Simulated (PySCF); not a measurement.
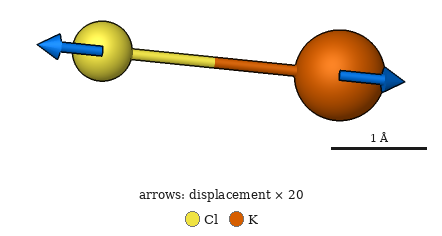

A relaxation of KCl. The starting structure is drawn; blue arrows show the displacements, 20 times their true length. The two geometries are superimposed by the best rigid fit.

A ball-and-stick model, seen at a tilt.

The start comes from GFN2-xTB.

All numbers below come from PBE0-D3(BJ)/def2-SVP geometry optimisation, gas phase in PySCF 2.14.0, density-fitted response routines. 

**What happened in the run?**

Over 2 geometry steps the energy falls by 0.017 eV. The largest force component goes from 0.5 to 0.005 eV/Å. The largest moves after the best rigid fit, 0.036 Å, are those of Cl and K atoms. Largest moves by element: Cl 0.036 Å, K 0.036 Å. Some distances before and after: Cl–K 2.583 → 2.655 Å. The run took roughly 2.1 core-seconds on a shared host.
